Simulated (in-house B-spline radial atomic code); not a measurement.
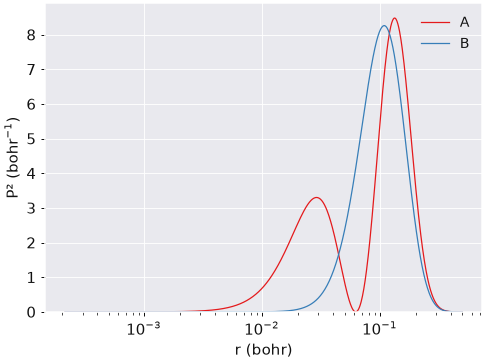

Pu⁶⁶⁺ (Z = 94, 28 electrons); electrons: [Ar] 3d10. The calculation used an in-house B-spline radial code at this level: scalar-relativistic (spin-free one-electron X2C) CAM-B3LYP, spin-polarised, spherical density, exact exchange averaged over the configuration, Fermi nucleus, basis-set limit. Radial functions and radii carry no picture-change correction.

The plot shows the radial probability densities P² of 3p and 3d.

Q: Which curve belongs to which orbital?

Answer: A is 3p; B is 3d. 3d: outer maximum at 0.108 bohr, ⟨r⟩ = 0.130 bohr, 0 nodes, eigenvalue −7844 eV; 3p: outer maximum at 0.133 bohr, ⟨r⟩ = 0.143 bohr, 1 node, eigenvalue −8783 eV.

Run time: the run behind this took 0.95 s on one thread (processor not recorded).
